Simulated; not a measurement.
## Electronic structure of C$_{4}$H$_{10}$O$_{2}$Si in real space

The calculation's input:

```
crystal:
  periodic: [false, false, false]
  atoms:
    - {symbol: C, position_ang: [1.232995, 0.975811, 0.382623]}
    - {symbol: C, position_ang: [0.181190, -0.107908, 0.195404]}
    - {symbol: C, position_ang: [0.819236, -1.380561, -0.338600]}
    - {symbol: C, position_ang: [-0.541180, -0.378983, 1.505603]}
    - {symbol: O, position_ang: [-0.814696, 0.283481, -0.751602]}
    - {symbol: Si, position_ang: [-1.010457, 1.661003, -1.644669]}
    - {symbol: O, position_ang: [-2.393277, 1.253673, -2.442760]}
    - {symbol: H, position_ang: [1.978648, 0.648414, 1.110466]}
    - {symbol: H, position_ang: [1.746919, 1.193935, -0.556796]}
    - {symbol: H, position_ang: [0.784320, 1.902760, 0.748224]}
    - {symbol: H, position_ang: [0.056917, -2.144753, -0.501254]}
    - {symbol: H, position_ang: [1.556886, -1.768907, 0.367237]}
    - {symbol: H, position_ang: [1.320079, -1.185458, -1.289359]}
    - {symbol: H, position_ang: [-1.315672, -1.134275, 1.359731]}
    - {symbol: H, position_ang: [0.157036, -0.738036, 2.265021]}
    - {symbol: H, position_ang: [-1.014638, 0.533198, 1.875217]}
    - {symbol: H, position_ang: [-2.763203, 0.386202, -2.244187]}
basis:
  gaussian: {orbitals: def2-TZVPP}
hamiltonian: {xc: pbe0, dispersion: d4}
output: {orbitals: {seedname: orbitals}}
```

Launched as:

```sh
dft run in.yaml --threads 2 --pin off --events-out ev --progress --plain --max-ram 32768MiB --backend cuda --devices 0, --max-vram 18GiB
```

Geometry: PBE0-D4/def2-TZVP.

These are results of an electronic-structure code, RKS PBE0-D4/def2-TZVPP, not measurements.

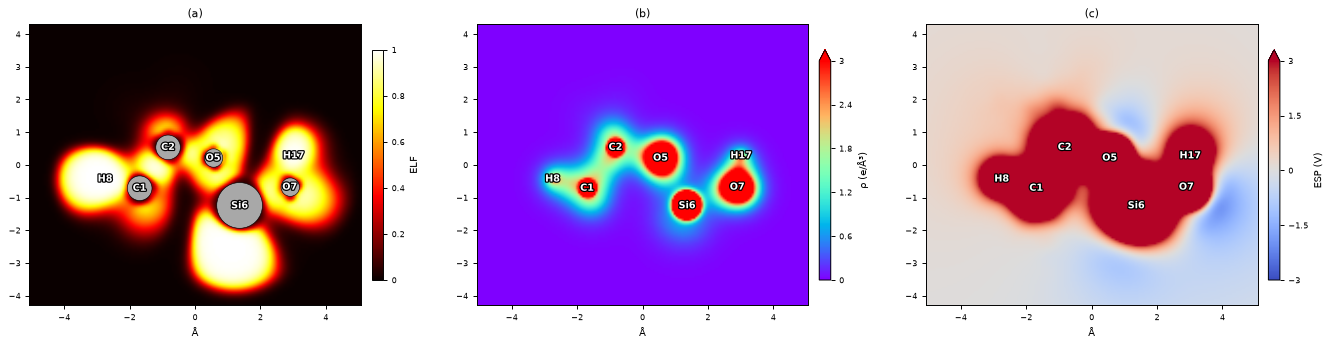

Figure 1. (a) electron localisation function; (b) electron density; (c) electrostatic potential on the plane of atoms C1, C2 and O5. Grey discs cover the atomic cores in the ELF map.

What does the map show?

Answer.
- The plane passes through C, O, Si and H nuclei.
- C–O (1.43 Å): ρ at the midpoint is about 1.9 e/Å³, with its minimum of 1.6 e/Å³ about 0.5 Å from C; the ELF peaks at about 0.85 between the atoms: a polar covalent bond.
- C–C (1.52 Å): the density is about 1.7 e/Å³ at the midpoint; the ELF peaks at about 0.95 between the atoms; a shared electron pair.
- Si–O (1.65 Å): ρ is about 1.2 e/Å³ halfway; the ELF peaks at about 0.85 between the atoms; a polar covalent bond.
- O–H (0.96 Å): ρ is about 3.8 e/Å³ halfway; the ELF climbs to about 1 towards the hydrogen, as it does in any bond to H: a covalent bond by its length.
- C–H (1.09 Å): ρ is about 2 e/Å³ halfway; the ELF climbs to about 1 towards the hydrogen: a covalent bond by its length.
- The ELF also peaks beside Si6, O7 and O5, away from the bonds: lone-pair regions.
- In this plane, outside the dense part of the molecule, the potential is most negative (−1.9 V) near O7.

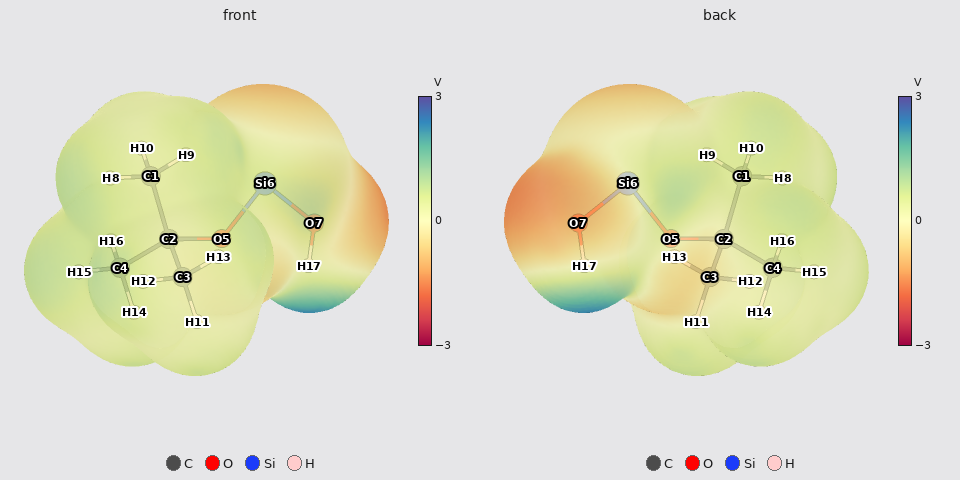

Figure 2. The molecular electrostatic potential painted on the density surface at 0.002 e/bohr³, seen from the front and from behind; red is negative and blue positive.

Which sites attract a positive test charge, and which a negative one?

Answer. A positive charge is drawn to the negative regions and a negative charge to the positive ones. The most negative region (about −1.5 V) lies over O7, the most positive (about +2.2 V) over H17. O7 is a likely acceptor of a hydrogen bond.

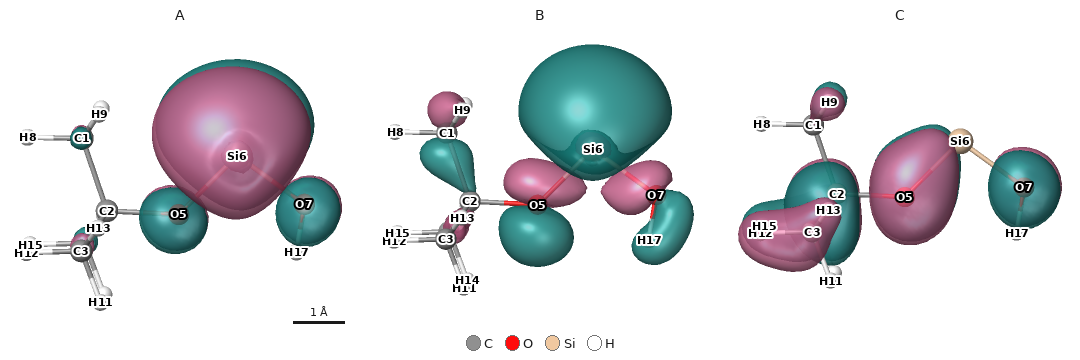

Figure 3. Three frontier orbitals at ±0.08 Å⁻³ᐟ² (teal and pink are the two phases), in no order.

Which picture is the HOMO−1, the HOMO and the LUMO?

Answer. C is the HOMO−1 (−8.49 eV). It lies mainly on O5 (about 40 %), O7 (about 10 %), C2 (about 10 %), C3 (about 10 %) and C4 (about 10 %). B is the HOMO (−6.75 eV). Its weight (Hirshfeld) is mainly on Si6 (about 70 %), O5 (about 15 %) and O7 (about 5 %). A is the LUMO (−0.93 eV). By Hirshfeld shares it lies mainly on Si6 (about 75 %), O7 (about 10 %) and O5 (about 10 %).

What is the HOMO–LUMO gap?

Answer. 5.82 eV between the orbital energies.

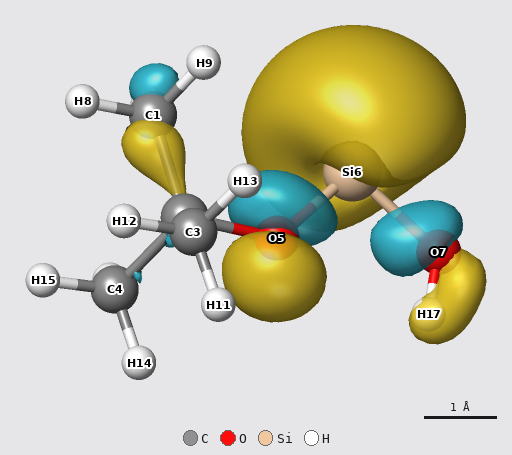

Figure 4. The HOMO at ±0.1 Å⁻³ᐟ² (yellow and cyan are the two phases), seen at a tilt.

Where does this orbital lie, and at what energy?

Answer. It lies mainly on Si6 (about 70 %), O5 (about 15 %) and O7 (about 5 %). Its energy is −6.75 eV.

Time and hardware: the PBE0-D4/def2-TZVPP single point behind this (17 atoms in its input) took 13 s of wall time on one NVIDIA H100 GPU, with 2 threads of AMD EPYC 7R13. The host and GPU were shared with other jobs. The program was a development build.
